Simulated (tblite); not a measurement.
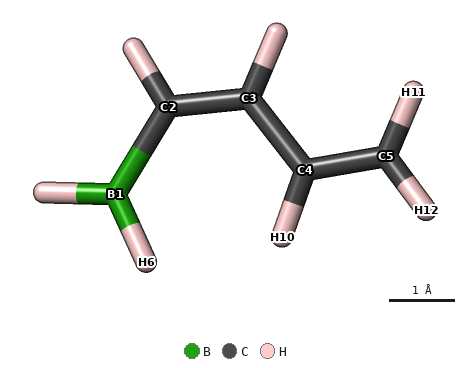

**Figure 1.** The starting structure (stick view, seen at a tilt; atoms are numbered from 1 in the order of the input). Bond lengths as drawn: B–C 1.58 Å, B–H 1.17 to 1.18 Å, C–C 1.32 to 1.48 Å and C–H 1.08 to 1.09 Å.

# Geometry relaxation of C4H7B (part 1 of 2)

System: C4H7B.
Method: GFN2-xTB geometry optimisation, gas phase (tblite 0.8.0).

It belongs to a series of runs on one base structure; here: constitutional isomer.

**Input**
```
{"job": {"kind": "relax", "xc": "GFN2-xTB", "basis": "xTB"}, "charge": 0, "multiplicity": 1}
B      1.980600    -0.899900     0.380300
C      1.255000     0.498400     0.542900
C      0.001400     0.771000     0.224100
C     -0.958800    -0.183900    -0.378100
C     -2.203000     0.170800    -0.662100
H      1.423100    -1.841800    -0.072800
H      3.099800    -1.006900     0.712200
H      1.868100     1.291000     0.983200
H     -0.350700     1.782500     0.401900
H     -0.670100    -1.213200    -0.566100
H     -2.553900     1.180300    -0.492000
H     -2.890400    -0.548900    -1.099600
```

The first line tells a small driver script what to run in tblite; the rest is the geometry in Å.

Launch command:
```bash
OMP_NUM_THREADS=1 python <driver script> task.json out
```

**The program's output**
```
step      E/eV     max force
  0    -361.48010    2.457
  1    -361.53559    1.481
  2    -361.56242    0.467
  3    -361.57819    0.326
  4    -361.58609    0.330
  5    -361.58977    0.174
  6    -361.59186    0.123
  7    -361.59349    0.113
  8    -361.59414    0.062
  9    -361.59433    0.060
 10    -361.59454    0.056
 11    -361.59479    0.073
 12    -361.59504    0.058
 13    -361.59521    0.038
 14    -361.59531    0.033
 15    -361.59540    0.038
 16    -361.59553    0.039
 17    -361.59569    0.035
 18    -361.59586    0.032
 19    -361.59598    0.025
 20    -361.59606    0.025
 21    -361.59612    0.027
 22    -361.59618    0.020
 23    -361.59622    0.017
 24    -361.59625    0.014
 25    -361.59628    0.016
 26    -361.59632    0.016
 27    -361.59634    0.014
 28    -361.59635    0.011
 29    -361.59636    0.009
```

**Trajectory as extended XYZ (Å, eV, eV/Å), 30 frames, from step=0 to step=29**
```
12
Properties=species:S:1:pos:R:3:forces:R:3 step=0 energy=-361.48010
B     1.9806   -0.8999    0.3803   -0.4790   0.4540  -0.0580
C     1.2550    0.4984    0.5429    2.0290  -1.3420   0.3450
C     0.0014    0.7710    0.2241   -1.4850  -0.4060  -0.7080
C    -0.9588   -0.1839   -0.3781    0.6230   0.6150   0.5500
C    -2.2030    0.1708   -0.6621   -0.3780  -0.0110  -0.2240
H     1.4231   -1.8418   -0.0728    0.2090   0.3060   0.1620
H     3.0998   -1.0069    0.7122   -0.0780   0.0290  -0.0120
H     1.8681    1.2910    0.9832   -0.3190  -0.0740  -0.1470
H    -0.3507    1.7825    0.4019   -0.3790  -0.0990  -0.1330
H    -0.6701   -1.2132   -0.5661    0.2710   0.3520   0.1360
H    -2.5539    1.1803   -0.4920   -0.0830  -0.1840  -0.0600
H    -2.8904   -0.5489   -1.0996    0.0680   0.3610   0.1490
12
Properties=species:S:1:pos:R:3:forces:R:3 step=1 energy=-361.53559
B     1.9738   -0.8934    0.3795    0.0770  -0.0140  -0.0010
C     1.2840    0.4792    0.5478   -0.9490  -0.2750  -0.3230
C    -0.0198    0.7652    0.2140    1.3810  -0.4840   0.2300
C    -0.9499   -0.1752   -0.3702   -0.3900   0.1610   0.0490
C    -2.2084    0.1707   -0.6653    0.3220   0.0050   0.0280
H     1.4261   -1.8374   -0.0705    0.1190   0.2440   0.1120
H     3.0987   -1.0065    0.7120   -0.1570   0.0150  -0.0440
H     1.8636    1.2899    0.9811   -0.1460   0.0020  -0.0650
H    -0.3561    1.7811    0.4000   -0.3140  -0.1540  -0.1370
H    -0.6662   -1.2082   -0.5641    0.2720   0.4280   0.1680
H    -2.5551    1.1777   -0.4929   -0.1370  -0.0800  -0.0530
H    -2.8894   -0.5438   -1.0975   -0.0760   0.1520   0.0360
12
Properties=species:S:1:pos:R:3:forces:R:3 step=2 energy=-361.56242
B     1.9735   -0.8925    0.3793    0.1240  -0.0930  -0.0020
C     1.2784    0.4729    0.5451   -0.1840  -0.1060  -0.0410
C    -0.0081    0.7589    0.2148    0.4080  -0.0640   0.0650
C    -0.9527   -0.1719   -0.3683   -0.0540   0.0080   0.0800
C    -2.2057    0.1707   -0.6655    0.0810   0.1120   0.0000
H     1.4279   -1.8340   -0.0689    0.0820   0.1660   0.0760
H     3.0968   -1.0063    0.7115   -0.1230   0.0240  -0.0310
H     1.8612    1.2898    0.9801   -0.2230  -0.1450  -0.1330
H    -0.3605    1.7791    0.3981   -0.1660  -0.3450  -0.1500
H    -0.6625   -1.2026   -0.5619    0.2360   0.3740   0.1490
H    -2.5568    1.1764   -0.4936   -0.1260  -0.0600  -0.0480
H    -2.8901   -0.5412   -1.0968   -0.0550   0.1290   0.0330
12
Properties=species:S:1:pos:R:3:forces:R:3 step=3 energy=-361.57819
B     1.9753   -0.8934    0.3791    0.1070  -0.0730   0.0090
C     1.2765    0.4656    0.5440    0.2360  -0.0300   0.0930
C     0.0020    0.7545    0.2151   -0.2890   0.0600  -0.0800
C    -0.9536   -0.1694   -0.3647    0.0530   0.0810   0.0800
C    -2.2038    0.1733   -0.6660    0.0270   0.0570  -0.0020
H     1.4308   -1.8284   -0.0662    0.0150   0.0240   0.0100
H     3.0931   -1.0056    0.7106    0.0030   0.0150   0.0050
H     1.8545    1.2862    0.9763   -0.1540  -0.1330  -0.1030
H    -0.3666    1.7703    0.3938   -0.0660  -0.2990  -0.1130
H    -0.6553   -1.1913   -0.5574    0.2240   0.1540   0.0980
H    -2.5604    1.1742   -0.4951   -0.1250   0.0450  -0.0240
H    -2.8915   -0.5366   -1.0954   -0.0300   0.1000   0.0270
12
Properties=species:S:1:pos:R:3:forces:R:3 step=4 energy=-361.58609
B     1.9779   -0.8947    0.3792    0.0720  -0.0490   0.0140
C     1.2782    0.4595    0.5442    0.1360   0.0300   0.0580
C     0.0050    0.7512    0.2139   -0.3190   0.0660  -0.0550
C    -0.9541   -0.1652   -0.3609    0.1560  -0.0380   0.0340
C    -2.2013    0.1753   -0.6664   -0.1450   0.1000  -0.0190
H     1.4330   -1.8244   -0.0644   -0.0310  -0.0810  -0.0370
H     3.0910   -1.0050    0.7102    0.1160   0.0000   0.0350
H     1.8480    1.2822    0.9724   -0.0480  -0.0490  -0.0390
H    -0.3721    1.7602    0.3891   -0.0250  -0.1490  -0.0630
H    -0.6464   -1.1817   -0.5529    0.1870   0.0360   0.0650
H    -2.5651    1.1738   -0.4964   -0.0940   0.0690  -0.0130
H    -2.8929   -0.5318   -1.0941   -0.0040   0.0670   0.0200
12
Properties=species:S:1:pos:R:3:forces:R:3 step=5 energy=-361.58977
B     1.9806   -0.8962    0.3795    0.0230  -0.0210   0.0110
C     1.2787    0.4565    0.5444    0.0260   0.0220   0.0100
C     0.0042    0.7495    0.2130   -0.1710   0.0090  -0.0110
C    -0.9523   -0.1638   -0.3584   -0.1090   0.0050  -0.0610
C    -2.2024    0.1783   -0.6669    0.0600   0.0210   0.0400
H     1.4337   -1.8236   -0.0640   -0.0310  -0.1110  -0.0470
H     3.0921   -1.0047    0.7106    0.1540  -0.0080   0.0440
H     1.8438    1.2796    0.9698    0.0190   0.0190   0.0050
H    -0.3760    1.7526    0.3854   -0.0320   0.0060  -0.0220
H    -0.6381   -1.1756   -0.5491    0.1570  -0.0670   0.0340
H    -2.5694    1.1747   -0.4974   -0.0760   0.1010  -0.0010
H    -2.8938   -0.5279   -1.0929   -0.0200   0.0240  -0.0010
12
Properties=species:S:1:pos:R:3:forces:R:3 step=6 energy=-361.59186
B     1.9825   -0.8975    0.3798    0.0050  -0.0160   0.0080
C     1.2788    0.4554    0.5446   -0.1110   0.0000  -0.0430
C     0.0015    0.7487    0.2126    0.0300  -0.0540   0.0290
C    -0.9537   -0.1631   -0.3584    0.0020  -0.0650  -0.0460
C    -2.2015    0.1802   -0.6663   -0.0990   0.0400  -0.0030
H     1.4335   -1.8250   -0.0646   -0.0030  -0.0860  -0.0300
H     3.0953   -1.0047    0.7115    0.1180  -0.0090   0.0320
H     1.8420    1.2786    0.9685    0.0440   0.0530   0.0240
H    -0.3786    1.7487    0.3831   -0.0480   0.1040   0.0040
H    -0.6309   -1.1735   -0.5465    0.0990  -0.0530   0.0210
H    -2.5729    1.1769   -0.4980   -0.0330   0.0540   0.0000
H    -2.8946   -0.5255   -1.0924   -0.0050   0.0300   0.0030
12
Properties=species:S:1:pos:R:3:forces:R:3 step=7 energy=-361.59349
B     1.9841   -0.8988    0.3802    0.0030  -0.0150   0.0060
C     1.2774    0.4551    0.5441   -0.0910  -0.0210  -0.0380
C    -0.0009    0.7477    0.2127    0.0910  -0.0320   0.0380
C    -0.9542   -0.1640   -0.3592   -0.0630  -0.0340  -0.0470
C    -2.2032    0.1824   -0.6660   -0.0150   0.0050   0.0110
H     1.4333   -1.8279   -0.0656    0.0380  -0.0400  -0.0030
H     3.0998   -1.0048    0.7128    0.0410  -0.0040   0.0090
H     1.8415    1.2787    0.9681    0.0240   0.0340   0.0140
H    -0.3811    1.7479    0.3816   -0.0430   0.1040   0.0110
H    -0.6241   -1.1732   -0.5444    0.0430  -0.0360   0.0060
H    -2.5760    1.1796   -0.4983   -0.0020   0.0220   0.0020
H    -2.8953   -0.5233   -1.0920   -0.0270   0.0160  -0.0090
12
Properties=species:S:1:pos:R:3:forces:R:3 step=8 energy=-361.59414
B     1.9849   -0.8998    0.3805    0.0080  -0.0120   0.0050
C     1.2762    0.4548    0.5436   -0.0290  -0.0190  -0.0130
C    -0.0018    0.7473    0.2132    0.0400   0.0000   0.0160
C    -0.9554   -0.1650   -0.3606   -0.0130  -0.0040  -0.0090
C    -2.2042    0.1834   -0.6656   -0.0160  -0.0090   0.0000
H     1.4338   -1.8301   -0.0662    0.0590  -0.0130   0.0130
H     3.1027   -1.0049    0.7136   -0.0090   0.0010  -0.0050
H     1.8417    1.2793    0.9681   -0.0030   0.0000  -0.0040
H    -0.3827    1.7493    0.3811   -0.0220   0.0500   0.0060
H    -0.6204   -1.1741   -0.5434    0.0030  -0.0080  -0.0010
H    -2.5774    1.1813   -0.4984    0.0150  -0.0020   0.0030
H    -2.8962   -0.5221   -1.0920   -0.0340   0.0170  -0.0110
12
Properties=species:S:1:pos:R:3:forces:R:3 step=9 energy=-361.59433
B     1.9852   -0.9002    0.3807    0.0070  -0.0050   0.0050
C     1.2758    0.4545    0.5434    0.0020  -0.0110   0.0010
C    -0.0018    0.7473    0.2135   -0.0060   0.0190   0.0020
C    -0.9559   -0.1653   -0.3610    0.0000   0.0050   0.0030
C    -2.2047    0.1835   -0.6655   -0.0040  -0.0110   0.0000
H     1.4350   -1.8309   -0.0662    0.0570  -0.0130   0.0130
H     3.1032   -1.0050    0.7137   -0.0140   0.0030  -0.0050
H     1.8417    1.2793    0.9680   -0.0110  -0.0150  -0.0110
H    -0.3834    1.7504    0.3811   -0.0060   0.0140   0.0020
H    -0.6195   -1.1745   -0.5432   -0.0080   0.0050  -0.0020
H    -2.5775    1.1817   -0.4983    0.0170  -0.0070   0.0040
H    -2.8970   -0.5215   -1.0922   -0.0350   0.0150  -0.0110
12
Properties=species:S:1:pos:R:3:forces:R:3 step=10 energy=-361.59454
B     1.9857   -0.9008    0.3810    0.0020   0.0060   0.0040
C     1.2752    0.4538    0.5431    0.0210   0.0030   0.0120
C    -0.0019    0.7477    0.2138   -0.0480   0.0250  -0.0140
C    -0.9563   -0.1655   -0.3614    0.0130   0.0140   0.0140
C    -2.2054    0.1834   -0.6654    0.0030  -0.0110  -0.0020
H     1.4375   -1.8322   -0.0659    0.0470  -0.0190   0.0090
H     3.1037   -1.0049    0.7138   -0.0080   0.0060  -0.0020
H     1.8414    1.2791    0.9676   -0.0130  -0.0240  -0.0130
H    -0.3844    1.7519    0.3811    0.0120  -0.0220  -0.0020
H    -0.6185   -1.1747   -0.5429   -0.0170   0.0160  -0.0020
H    -2.5772    1.1821   -0.4982    0.0170  -0.0090   0.0040
H    -2.8986   -0.5205   -1.0927   -0.0290   0.0150  -0.0080
12
Properties=species:S:1:pos:R:3:forces:R:3 step=11 energy=-361.59479
B     1.9864   -0.9013    0.3815   -0.0040   0.0160   0.0020
C     1.2745    0.4530    0.5429    0.0210   0.0140   0.0150
C    -0.0024    0.7484    0.2141   -0.0660   0.0190  -0.0240
C    -0.9568   -0.1655   -0.3616    0.0130   0.0140   0.0180
C    -2.2061    0.1831   -0.6654    0.0070  -0.0050  -0.0040
H     1.4416   -1.8341   -0.0653    0.0310  -0.0260   0.0030
H     3.1041   -1.0047    0.7138    0.0030   0.0120   0.0040
H     1.8408    1.2783    0.9669   -0.0090  -0.0250  -0.0110
H    -0.3855    1.7533    0.3810    0.0260  -0.0470  -0.0040
H    -0.6175   -1.1745   -0.5426   -0.0230   0.0240  -0.0020
H    -2.5766    1.1823   -0.4980    0.0150  -0.0080   0.0050
H    -2.9012   -0.5189   -1.0933   -0.0150   0.0120  -0.0030
12
Properties=species:S:1:pos:R:3:forces:R:3 step=12 energy=-361.59504
B     1.9871   -0.9016    0.3820   -0.0080   0.0190  -0.0010
C     1.2735    0.4522    0.5426    0.0070   0.0150   0.0090
C    -0.0035    0.7492    0.2141   -0.0500  -0.0010  -0.0240
C    -0.9573   -0.1652   -0.3616    0.0020   0.0080   0.0140
C    -2.2068    0.1826   -0.6654    0.0050   0.0040  -0.0060
H     1.4467   -1.8366   -0.0645    0.0140  -0.0280  -0.0020
H     3.1046   -1.0043    0.7139    0.0130   0.0200   0.0110
H     1.8401    1.2772    0.9660   -0.0010  -0.0140  -0.0040
H    -0.3863    1.7542    0.3809    0.0300  -0.0490  -0.0040
H    -0.6169   -1.1739   -0.5423   -0.0230   0.0200  -0.0030
H    -2.5756    1.1823   -0.4976    0.0100  -0.0030   0.0070
H    -2.9044   -0.5168   -1.0941    0.0020   0.0090   0.0030
12
Properties=species:S:1:pos:R:3:forces:R:3 step=13 energy=-361.59521
B     1.9874   -0.9015    0.3824   -0.0060   0.0100  -0.0040
C     1.2726    0.4518    0.5425   -0.0080   0.0060  -0.0010
C    -0.0046    0.7496    0.2137   -0.0140  -0.0180  -0.0140
C    -0.9577   -0.1649   -0.3614   -0.0120  -0.0020   0.0040
C    -2.2073    0.1824   -0.6655   -0.0010   0.0120  -0.0060
H     1.4508   -1.8390   -0.0640    0.0050  -0.0200  -0.0020
H     3.1051   -1.0036    0.7142    0.0120   0.0270   0.0130
H     1.8396    1.2762    0.9654    0.0040  -0.0010   0.0020
H    -0.3864    1.7542    0.3807    0.0220  -0.0310  -0.0020
H    -0.6168   -1.1731   -0.5421   -0.0180   0.0080  -0.0040
H    -2.5747    1.1823   -0.4972    0.0040   0.0060   0.0070
H    -2.9067   -0.5151   -1.0946    0.0120   0.0040   0.0060
12
Properties=species:S:1:pos:R:3:forces:R:3 step=14 energy=-361.59531
B     1.9875   -0.9013    0.3825    0.0010  -0.0010  -0.0050
C     1.2719    0.4517    0.5424   -0.0110  -0.0060  -0.0070
C    -0.0054    0.7495    0.2133    0.0150  -0.0250  -0.0030
C    -0.9582   -0.1648   -0.3612   -0.0180  -0.0080  -0.0040
C    -2.2076    0.1825   -0.6657   -0.0060   0.0160  -0.0040
H     1.4531   -1.8406   -0.0637    0.0020  -0.0100   0.0000
H     3.1055   -1.0026    0.7146    0.0050   0.0300   0.0120
H     1.8394    1.2756    0.9650    0.0030   0.0060   0.0040
H    -0.3860    1.7537    0.3806    0.0100  -0.0100  -0.0010
H    -0.6173   -1.1725   -0.5421   -0.0130  -0.0060  -0.0050
H    -2.5741    1.1824   -0.4969   -0.0020   0.0140   0.0070
H    -2.9077   -0.5142   -1.0948    0.0130   0.0000   0.0050
12
Properties=species:S:1:pos:R:3:forces:R:3 step=15 energy=-361.59540
B     1.9875   -0.9011    0.3825    0.0090  -0.0110  -0.0040
C     1.2714    0.4516    0.5422   -0.0050  -0.0160  -0.0090
C    -0.0059    0.7490    0.2129    0.0300  -0.0220   0.0060
C    -0.9588   -0.1649   -0.3611   -0.0160  -0.0100  -0.0090
C    -2.2079    0.1829   -0.6660   -0.0080   0.0160  -0.0010
H     1.4549   -1.8420   -0.0635    0.0030   0.0010   0.0030
H     3.1059   -1.0013    0.7151   -0.0020   0.0300   0.0090
H     1.8392    1.2753    0.9649   -0.0020   0.0070   0.0030
H    -0.3854    1.7529    0.3806   -0.0010   0.0060   0.0000
H    -0.6180   -1.1722   -0.5423   -0.0100  -0.0180  -0.0070
H    -2.5736    1.1827   -0.4964   -0.0060   0.0200   0.0060
H    -2.9081   -0.5135   -1.0948    0.0090  -0.0030   0.0020
```

The GFN2-xTB geometry optimisation behind this (12 atoms in its input) took 0.08 s on one thread of Arm Neoverse V2, with a peak memory of 0.18 GiB. The host was shared, so the time is rough.
